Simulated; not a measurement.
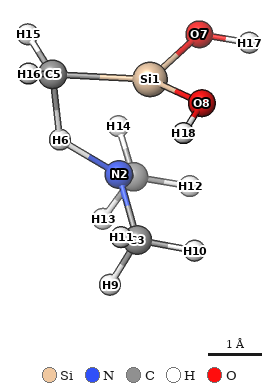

Starting structure of C3H11NO2Si. The picture is a ball-and-stick view, seen from a free direction.

The reaction that was planned forms N2–H6 and breaks Si1–N2, C5–H6 (atoms numbered from 1 in input order).

The calculation used RKS PBE0-D4/def2-SVP.

Input
```yaml
crystal:
  periodic: [false, false, false]
  atoms:
    - {symbol: Si, position_ang: [0.919100, -1.012000, 0.408700]}
    - {symbol: N, position_ang: [-0.411600, 0.554800, -0.122200]}
    - {symbol: C, position_ang: [-1.683900, 0.170500, -0.680000]}
    - {symbol: C, position_ang: [0.191800, 1.637700, -0.860400]}
    - {symbol: C, position_ang: [0.534100, -0.243200, 2.043100]}
    - {symbol: H, position_ang: [-0.259400, 0.560100, 1.223700]}
    - {symbol: O, position_ang: [2.301900, -0.817400, -0.398100]}
    - {symbol: O, position_ang: [0.258700, -2.384200, -0.181300]}
    - {symbol: H, position_ang: [-2.363000, 1.028900, -0.727100]}
    - {symbol: H, position_ang: [-1.588500, -0.245000, -1.692700]}
    - {symbol: H, position_ang: [-2.134900, -0.586600, -0.037200]}
    - {symbol: H, position_ang: [0.377600, 1.373000, -1.909700]}
    - {symbol: H, position_ang: [-0.450000, 2.525200, -0.841400]}
    - {symbol: H, position_ang: [1.142400, 1.882500, -0.391500]}
    - {symbol: H, position_ang: [1.338900, 0.292200, 2.528400]}
    - {symbol: H, position_ang: [0.039400, -0.872500, 2.773600]}
    - {symbol: H, position_ang: [2.388400, -1.211200, -1.264800]}
    - {symbol: H, position_ang: [-0.600800, -2.652900, 0.128800]}
basis:
  gaussian: {orbitals: def2-SVP}
hamiltonian: {xc: pbe0, dispersion: d4}
relax: {f_tol: 0.08, max_steps: 120, escape_saddle: false, constraints: [{distance: [1, 5]}, {distance: [0, 1]}, {distance: [4, 5]}]}
```

Run as
```bash
dft run in.yaml --threads 2 --pin off --events-out ev --progress --plain --max-ram 32768MiB --backend cpu
```

**Predict the outcome.**

H6 moves most after the best rigid fit: 0.12 Å. Largest moves by element: H 0.12 Å, O 0.10 Å, C 0.06 Å, N 0.05 Å, Si 0.05 Å. Among the contacts that change: Si1–C5 1.847 → 1.796 Å, Si1–O7 1.613 → 1.644 Å, Si1–O8 1.633 → 1.655 Å, C5–H15 1.082 → 1.100 Å. Bond angles that change, for instance: Si1–C5–H6 80.7° → 75.2°, C5–Si1–O7 124.8° → 120.8°, Si1–O7–H17 118.8° → 116.5°. The energy falls by 0.209 eV in 5 geometry steps. The largest force component left free by the constraints goes from 1.5 to 0.025 eV/Å.

Final geometry:

```xyz
18

Si    0.8763   -1.0026    0.4256
N    -0.4160    0.5743   -0.1670
C    -1.7038    0.1818   -0.6799
C     0.1984    1.6590   -0.8928
C     0.5510   -0.3033    2.0472
H    -0.1948    0.4801    1.1660
O     2.3224   -0.7665   -0.3194
O     0.2240   -2.3992   -0.1774
H    -2.3901    1.0474   -0.7353
H    -1.6576   -0.2698   -1.6913
H    -2.1721   -0.5568   -0.0062
H     0.4330    1.4029   -1.9460
H    -0.4602    2.5477   -0.9095
H     1.1429    1.9510   -0.4061
H     1.4044    0.2200    2.5034
H     0.0305   -0.9252    2.7893
H     2.4161   -1.1360   -1.2031
H    -0.6043   -2.7050    0.2022
```

After the run, drawn alike:

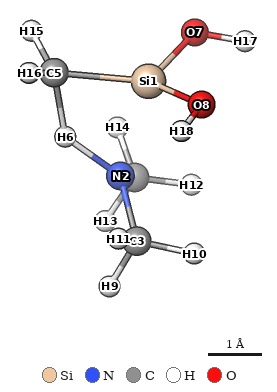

Timing: a run of the PBE0-D4/def2-SVP calculation behind this (18 atoms in its input) took 37 s of wall time on 2 threads of AMD EPYC 7R13. The host was shared, so the time is rough. The program was a development build.
